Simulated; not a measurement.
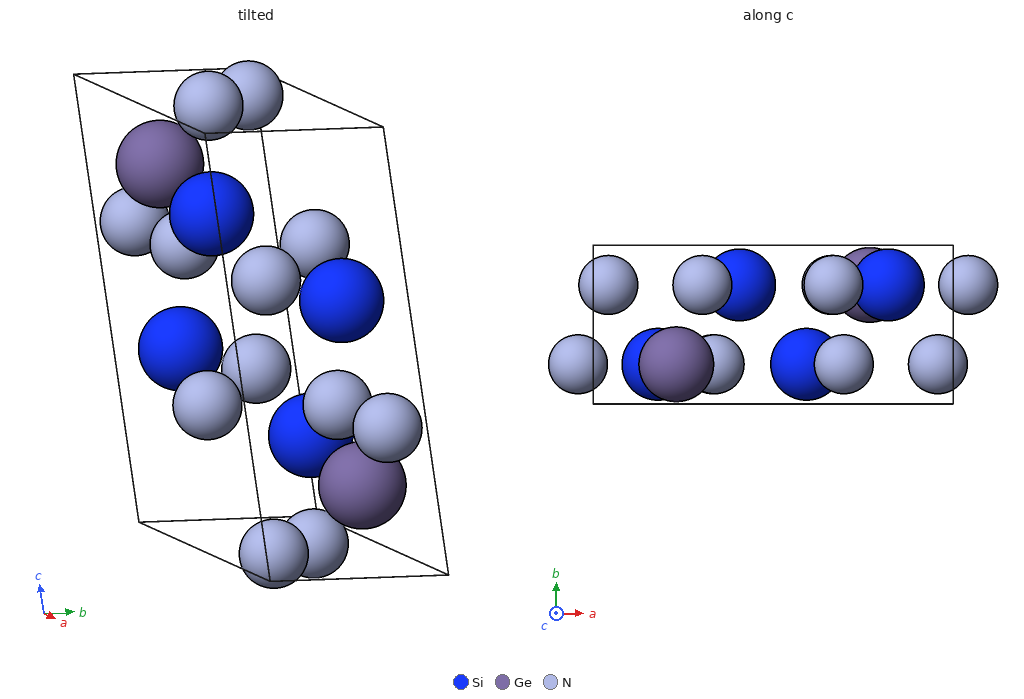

We look at a spheres-only model of the crystal slightly off an axis and along the c axis. The conventional unit cell is drawn as a box.

Si₂GeN₄, space group P2_1/m (No. 11), a = 7.727 Å, b = 2.960 Å, c = 7.759 Å, α = 90.00°, β = 119.70°, γ = 90.00°. The structure was taken from a structure type filled with these elements by a generator (whether the compound takes this form wasn't checked). Earlier steps of the study may have refined or changed the cell and positions. It was the input of a calculation with the program.

This one geometry was computed with an electronic-structure code (DFT, plane waves, PAW) at five levels of theory: r2SCAN, PBE0, PBE with spin-orbit coupling, HSE06 and PBE. It was relaxed beforehand with r2SCAN.

### Which level gives the highest pressure at this volume, and what does that say about its equilibrium volume?

Highest: PBE with spin-orbit coupling (5.9 GPa) and PBE (6.0 GPa), which points to the largest equilibrium volume. Lowest, with the smallest volume: PBE0 (-0.8 GPa) and HSE06 (-0.6 GPa). Levels within 0.5 GPa of each other can't be told apart.

### How does the band gap change with the level of theory?

PBE with spin-orbit coupling: a gap of 3.75 eV, indirect; PBE: a gap of 3.75 eV, indirect; r2SCAN: a gap of 4.28 eV, indirect; HSE06: a gap of 5.28 eV, indirect; PBE0: a gap of 6.03 eV, indirect.

### Collect the results in a table.

| level | cutoff (eV) | k-mesh of the run's cell | gap (eV) | pressure (GPa) |
| --- | --- | --- | --- | --- |
| r2SCAN | 500 | 4×8×4 | 4.28 | 0.0 |
| PBE0 | 420 | 2×6×2 | 6.03 | -0.8 |
| PBE with spin-orbit coupling | 420 | 4×8×4 | 3.75 | 5.9 |
| HSE06 | 420 | 2×6×2 | 5.28 | -0.6 |
| PBE | 420 | 4×8×4 | 3.75 | 6.0 |

Gaps are taken on the k-mesh, the band path or extra points of each run.

Timing: 5 timed runs behind this (inputs of 14 atoms) needed 15 to 64 s of wall time each (median 34 s), on one NVIDIA H100 GPU, with 2 threads of AMD EPYC 7R13 (Zen 3). Of these: r2SCAN single point, 15 s; PBE band structure, 34 s; PBE0 single point, 57 s; HSE06 single point, 64 s. Each time covers all that its run computed. The hosts were shared with other jobs. The program was a development build.
